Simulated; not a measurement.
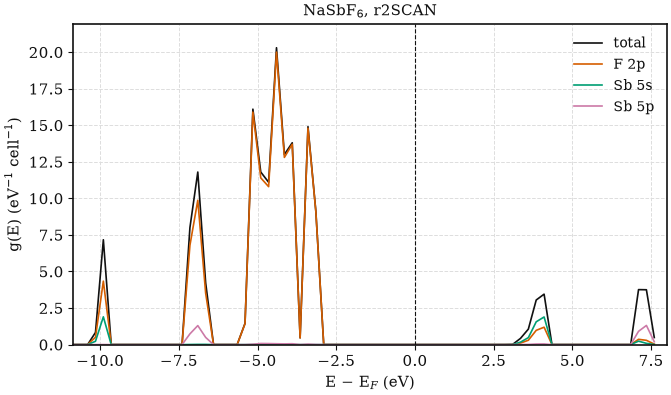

Density of states. Energies are counted from the Fermi level. The partial curves are projected on Löwdin-orthogonalised atomic shells.

System: NaSbF₆, space group P1 (No. 1), 8 atoms in the cell, a structure borrowed from another compound.

```cif
data_structure
_symmetry_space_group_name_H-M 'P1'
_symmetry_Int_Tables_number 1
_cell_length_a 5.8766
_cell_length_b 5.9086
_cell_length_c 5.9633
_cell_angle_alpha 60.813
_cell_angle_beta 60.699
_cell_angle_gamma 60.471
_cell_volume 148.59
loop_
_atom_site_label
_atom_site_type_symbol
_atom_site_symmetry_multiplicity
_atom_site_Wyckoff_symbol
_atom_site_fract_x
_atom_site_fract_y
_atom_site_fract_z
_atom_site_occupancy
Sb1 Sb 1 a 0.99097 0.99791 0.00181 1
Na1 Na 1 a 0.49817 0.49765 0.49709 1
F1 F 1 a 0.21950 0.21396 0.76284 1
F2 F 1 a 0.23357 0.78711 0.76011 1
F3 F 1 a 0.77333 0.78381 0.22742 1
F4 F 1 a 0.79778 0.21676 0.21743 1
F5 F 1 a 0.79144 0.23076 0.76870 1
F6 F 1 a 0.24010 0.78405 0.22223 1
```

Computed with an electronic-structure code: DFT with r2SCAN, PAW plane waves, no spin polarisation, 4×4×4 k mesh.

### Is there a gap at the Fermi level, and how wide?

There is a gap; over the k points computed it is 6.35 eV.

### How wide is the upper valence band?

The upper group of valence states starts about 2.2 eV under the valence-band top (which lies at −3.2 eV on this axis), with a gap beneath it; it holds about 28 electrons a cell.

### Where is the tallest peak in the window, and which states make it?

The tallest peak in the window is at −4.4 eV; by projected weight it is F 2p almost alone.

### What is the character of the states on either side of the gap?

By projected weight, the top eV of the valence band is F 2p almost alone; the bottom eV of the conduction band is Sb 5s (50 %) and F 2p (35 %).

The structure was built from a prototype or by substitution, so it need not be a known phase. The atoms aren't at rest in this cell (largest force 4.3 eV/Å), so the relaxed material can differ. Spin-orbit coupling is left out, which matters for Sb.

Cost: the run behind this (8 atoms in its input) took 1.8 min of wall time on one thread (processor not recorded). The program was a development build.
